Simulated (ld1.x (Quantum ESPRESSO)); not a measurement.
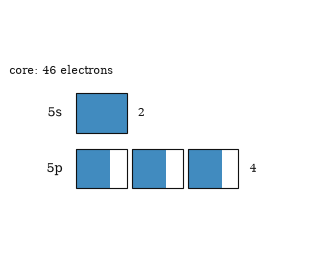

Figure 1. The valence shells of the reference configuration: a box for each of the 2l + 1 orbitals, shaded by the share of the shell that is filled, with the electron count at the right.

# I: pseudopotential generation

Iodine (I, Z = 53), core [Kr] 4d10, reference valence 5s2 5p4 (an ion of charge +1), valence charge 7. Level asked for: TM potential, PW91, fully relativistic, made with ld1.x (Quantum ESPRESSO) 7.5.

## Outcome

```
 quantity                      value
  outcome              not converged
 hardware  1 CPU thread, shared host
wall time                      1.4 s
```

## What went wrong

The pseudo-atom did not reach self-consistency.

## Input
```
 &input
   title='I', zed=53., rel=2, dft='PW91', iswitch=3,
   config='[Kr] 4d10 5s2 5p4', rel_dist='average',
   nld=3, rlderiv=2.30, eminld=-4.0, emaxld=5.0, deld=0.02
 /
 &inputp
   pseudotype=2, tm=.true., lloc=0,
   nlcc=.false.,
   file_pseudopw='I.UPF', file_wfcaegen='ae.wfc', file_wfcncgen='nc.wfc', file_beta='beta', file_chi='chi'
 /
2
5P  2  1   4.00   0.00  2.10  2.10  0.0
5S  1  0   2.00   0.00  1.80  1.80  0.0
 &test
   configts(1)='5s2 5p4'
 /
```

Command:
```bash
ld1.x < I.in > I.out
```

## The program's output
```
     Program LD1 v.7.5
     --------------------------- All-electron run ----------------------------

     I
     dirac relativistic calculation

     atomic number is 53.00
     dft =PW91   lsd =0 sic =0 latt =0  beta=0.20 tr2=1.0E-14
     Exchange-correlation= PW91
                           (   1   4   2   2   0   0   0)
     mesh =1247 r(mesh) =  99.95380 a.u. xmin = -7.00 dx = 0.01250
     1 Ry =  13.60569312 eV, c = 137.03599908

     n l j   nl                  e(Ry)          e(Ha)          e(eV)
     Spin orbit split results
     1 0 0.5 1S 1( 2.00)     -2423.5672     -1211.7836    -32974.3122
     2 0 0.5 2S 1( 2.00)      -374.9251      -187.4625     -5101.1153
     2 1 0.5 2P 1( 2.00)      -351.8339      -175.9169     -4786.9437
     2 1 1.5 2P 1( 4.00)      -329.8683      -164.9342     -4488.0869
     3 0 0.5 3S 1( 2.00)       -76.2355       -38.1177     -1037.2362
     3 1 0.5 3P 1( 2.00)       -66.6874       -33.3437      -907.3286
     3 1 1.5 3P 1( 4.00)       -62.5542       -31.2771      -851.0936
     4 0 0.5 4S 1( 2.00)       -13.9655        -6.9827      -190.0097
     4 1 0.5 4P 1( 2.00)       -10.6333        -5.3167      -144.6738
     4 1 1.5 4P 1( 4.00)        -9.8272        -4.9136      -133.7060
     3 2 1.5 3D 1( 4.00)       -45.7260       -22.8630      -622.1334
     3 2 2.5 3D 1( 6.00)       -44.8568       -22.4284      -610.3084
     4 2 1.5 4D 1( 4.00)        -4.4716        -2.2358       -60.8388
     4 2 2.5 4D 1( 6.00)        -4.3453        -2.1726       -59.1202
     5 0 0.5 5S 1( 2.00)        -1.9338        -0.9669       -26.3109
     5 1 0.5 5P 1( 1.33)        -1.1906        -0.5953       -16.1991
     5 1 1.5 5P 1( 2.67)        -1.1062        -0.5531       -15.0500
     Averaged results
     1 0     1S 1( 2.00)     -2423.5672     -1211.7836    -32974.3122
     2 0     2S 1( 2.00)      -374.9251      -187.4625     -5101.1153
     2 1     2P 1( 6.00)      -337.1902      -168.5951     -4587.7058
     3 0     3S 1( 2.00)       -76.2355       -38.1177     -1037.2362
     3 1     3P 1( 6.00)       -63.9320       -31.9660      -869.8386
     4 0     4S 1( 2.00)       -13.9655        -6.9827      -190.0097
     4 1     4P 1( 6.00)       -10.0959        -5.0480      -137.3620
     3 2     3D 1(10.00)       -45.2045       -22.6022      -615.0384
     4 2     4D 1(10.00)        -4.3958        -2.1979       -59.8076
     5 0     5S 1( 2.00)        -1.9338        -0.9669       -26.3109
     5 1     5P 1( 4.00)        -1.1343        -0.5672       -15.4330

     final scf error:  7.0E-15 reached in  32 iterations

     Etot =  -14239.215074 Ry,   -7119.607537 Ha, -193734.390611 eV

     Ekin =   15093.475094 Ry,    7546.737547 Ha,  205357.190290 eV
     Encl =  -34569.128452 Ry,  -17284.564226 Ha, -470336.953254 eV
     Eh   =    5601.056128 Ry,    2800.528064 Ha,   76206.250842 eV
     Exc  =    -364.617844 Ry,    -182.308922 Ha,   -4960.878489 eV

     normalization and overlap integrals

     s(1S/1S) =  1.000000  <r> =   0.0272  <r2> =    0.0010  r(max) =   0.0175
     s(2S/2S) =  1.000000  <r> =   0.1167  <r2> =    0.0161  r(max) =   0.0995
     s(2P/2P) =  1.000000  <r> =   0.0985  <r2> =    0.0119  r(max) =   0.0765
     s(2P/2P) =  1.000000  <r> =   0.1041  <r2> =    0.0132  r(max) =   0.0804
     s(3S/3S) =  1.000000  <r> =   0.3138  <r2> =    0.1127  r(max) =   0.2843
     s(3P/3P) =  1.000000  <r> =   0.3040  <r2> =    0.1074  r(max) =   0.2738
     s(3P/3P) =  1.000000  <r> =   0.3156  <r2> =    0.1155  r(max) =   0.2843
     s(4S/4S) =  1.000000  <r> =   0.7398  <r2> =    0.6186  r(max) =   0.6820
     s(4P/4P) =  1.000000  <r> =   0.7726  <r2> =    0.6804  r(max) =   0.6992
     s(4P/4P) =  1.000000  <r> =   0.8008  <r2> =    0.7309  r(max) =   0.7259
     s(3D/3D) =  1.000000  <r> =   0.2865  <r2> =    0.0972  r(max) =   0.2299
     s(3D/3D) =  1.000000  <r> =   0.2901  <r2> =    0.0996  r(max) =   0.2327
     s(4D/4D) =  1.000000  <r> =   0.9138  <r2> =    0.9777  r(max) =   0.7728
     s(4D/4D) =  1.000000  <r> =   0.9252  <r2> =    1.0025  r(max) =   0.7825
     s(5S/5S) =  1.000000  <r> =   1.9203  <r2> =    4.1615  r(max) =   1.6984
     s(5P/5P) =  1.000000  <r> =   2.2573  <r2> =    5.8099  r(max) =   1.9246
     s(5P/5P) =  1.000000  <r> =   2.3538  <r2> =    6.3178  r(max) =   1.9981

     ------------------------ End of All-electron run ------------------------

     --------------------- Generating NC pseudopotential ---------------------

      Generating local pot.: lloc=0, matching radius rcloc =   1.8000

     Fully relativistic calculation: |psi|^2

     Wfc 5P LC norm =  0.99991278 SC norm =  0.00008666 missing  0.00000056

     Wfc 5P LC norm =  0.99991962 SC norm =  0.00007355 missing  0.00000683

      Wfc   5P  rcut= 2.074  Using Troullier-Martins method

      Wfc   5P  rcut= 2.074  Using Troullier-Martins method

     ------------------- End of pseudopotential generation -------------------

     --------------------------- All-electron run ----------------------------

     I
     dirac relativistic calculation

     atomic number is 53.00
     dft =PW91   lsd =0 sic =0 latt =0  beta=0.20 tr2=1.0E-14
     Exchange-correlation= PW91
                           (   1   4   2   2   0   0   0)
     mesh =1247 r(mesh) =  99.95380 a.u. xmin = -7.00 dx = 0.01250
     1 Ry =  13.60569312 eV, c = 137.03599908

     n l j   nl                  e(Ry)          e(Ha)          e(eV)
     Spin orbit split results
     1 0 0.5 1S 1( 2.00)     -2423.5672     -1211.7836    -32974.3122
     2 0 0.5 2S 1( 2.00)      -374.9251      -187.4625     -5101.1153
     2 1 0.5 2P 1( 2.00)      -351.8339      -175.9169     -4786.9437
     2 1 1.5 2P 1( 4.00)      -329.8683      -164.9342     -4488.0869
     3 0 0.5 3S 1( 2.00)       -76.2355       -38.1177     -1037.2362
     3 1 0.5 3P 1( 2.00)       -66.6874       -33.3437      -907.3286
     3 1 1.5 3P 1( 4.00)       -62.5542       -31.2771      -851.0936
     4 0 0.5 4S 1( 2.00)       -13.9655        -6.9827      -190.0097
     4 1 0.5 4P 1( 2.00)       -10.6333        -5.3167      -144.6738
     4 1 1.5 4P 1( 4.00)        -9.8272        -4.9136      -133.7060
     3 2 1.5 3D 1( 4.00)       -45.7260       -22.8630      -622.1334
     3 2 2.5 3D 1( 6.00)       -44.8568       -22.4284      -610.3084
     4 2 1.5 4D 1( 4.00)        -4.4716        -2.2358       -60.8388
     4 2 2.5 4D 1( 6.00)        -4.3453        -2.1726       -59.1202
     5 0 0.5 5S 1( 2.00)        -1.9338        -0.9669       -26.3109
     5 1 0.5 5P 1( 1.33)        -1.1906        -0.5953       -16.1991
     5 1 1.5 5P 1( 2.67)        -1.1062        -0.5531       -15.0500
     Averaged results
     1 0     1S 1( 2.00)     -2423.5672     -1211.7836    -32974.3122
     2 0     2S 1( 2.00)      -374.9251      -187.4625     -5101.1153
     2 1     2P 1( 6.00)      -337.1902      -168.5951     -4587.7058
     3 0     3S 1( 2.00)       -76.2355       -38.1177     -1037.2362
     3 1     3P 1( 6.00)       -63.9320       -31.9660      -869.8386
     4 0     4S 1( 2.00)       -13.9655        -6.9827      -190.0097
     4 1     4P 1( 6.00)       -10.0959        -5.0480      -137.3620
     3 2     3D 1(10.00)       -45.2045       -22.6022      -615.0384
     4 2     4D 1(10.00)        -4.3958        -2.1979       -59.8076
     5 0     5S 1( 2.00)        -1.9338        -0.9669       -26.3109
     5 1     5P 1( 4.00)        -1.1343        -0.5672       -15.4330

     final scf error:  7.0E-15 reached in  32 iterations

     Etot =  -14239.215074 Ry,   -7119.607537 Ha, -193734.390611 eV

     Ekin =   15093.475094 Ry,    7546.737547 Ha,  205357.190290 eV
     Encl =  -34569.128452 Ry,  -17284.564226 Ha, -470336.953254 eV
     Eh   =    5601.056128 Ry,    2800.528064 Ha,   76206.250842 eV
     Exc  =    -364.617844 Ry,    -182.308922 Ha,   -4960.878489 eV

     normalization and overlap integrals

     s(1S/1S) =  1.000000  <r> =   0.0272  <r2> =    0.0010  r(max) =   0.0175
     s(2S/2S) =  1.000000  <r> =   0.1167  <r2> =    0.0161  r(max) =   0.0995
     s(2P/2P) =  1.000000  <r> =   0.0985  <r2> =    0.0119  r(max) =   0.0765
     s(2P/2P) =  1.000000  <r> =   0.1041  <r2> =    0.0132  r(max) =   0.0804
     s(3S/3S) =  1.000000  <r> =   0.3138  <r2> =    0.1127  r(max) =   0.2843
     s(3P/3P) =  1.000000  <r> =   0.3040  <r2> =    0.1074  r(max) =   0.2738
     s(3P/3P) =  1.000000  <r> =   0.3156  <r2> =    0.1155  r(max) =   0.2843
     s(4S/4S) =  1.000000  <r> =   0.7398  <r2> =    0.6186  r(max) =   0.6820
     s(4P/4P) =  1.000000  <r> =   0.7726  <r2> =    0.6804  r(max) =   0.6992
     s(4P/4P) =  1.000000  <r> =   0.8008  <r2> =    0.7309  r(max) =   0.7259
     s(3D/3D) =  1.000000  <r> =   0.2865  <r2> =    0.0972  r(max) =   0.2299
     s(3D/3D) =  1.000000  <r> =   0.2901  <r2> =    0.0996  r(max) =   0.2327
     s(4D/4D) =  1.000000  <r> =   0.9138  <r2> =    0.9777  r(max) =   0.7728
     s(4D/4D) =  1.000000  <r> =   0.9252  <r2> =    1.0025  r(max) =   0.7825
     s(5S/5S) =  1.000000  <r> =   1.9203  <r2> =    4.1615  r(max) =   1.6984
     s(5P/5P) =  1.000000  <r> =   2.2573  <r2> =    5.8099  r(max) =   1.9246
     s(5P/5P) =  1.000000  <r> =   2.3538  <r2> =    6.3178  r(max) =   1.9981

     ------------------------ End of All-electron run ------------------------

     Computing logarithmic derivative in   2.30707
     Message from routine run_pseudo:
     Warning: convergence not achieved
     Computing logarithmic derivative in   2.30707
     Computing the partial wave expansion
       no projector for channel:   0
     R is outside the sphere for l=    1 j= 0.50
     R is outside the sphere for l=    1 j= 1.50

     ---------------------- Testing the pseudopotential ----------------------

     I
     dirac relativistic calculation

     atomic number is 53.00   valence charge is  7.00
     dft =PW91   lsd =0 sic =0 latt =0  beta=0.20 tr2=1.0E-14
     mesh =1247 r(mesh) =  99.95380 xmin = -7.00 dx = 0.01250

     n l  j  nl             e AE (Ry)       e PS (Ry)    De AE-PS (Ry)
     1 0 0.5 5S   1( 2.00)       -1.93382       -1.93383        0.00001
     2 1 0.5 5P   1( 1.33)       -1.19061       -1.19061       -0.00000
     2 1 1.5 5P   1( 2.67)       -1.10615       -1.10616        0.00001

     eps = 3.5E-09  iter =201

     Etot =  -14239.215074 Ry,   -7119.607537 Ha, -193734.390611 eV
     Etotps =   -22.071132 Ry,     -11.035566 Ha,    -300.293044 eV

     Ekin =       5.893779 Ry,       2.946890 Ha,      80.188949 eV
     Encl =     -39.398848 Ry,     -19.699424 Ha,    -536.048636 eV
     Ehrt =      14.777525 Ry,       7.388763 Ha,     201.058476 eV
     Ecxc =      -3.805186 Ry,      -1.902593 Ha,     -51.772196 eV
     Epseu=       0.461598 Ry,       0.230799 Ha,       6.280364 eV

     ---------------------- End of pseudopotential test ----------------------
```
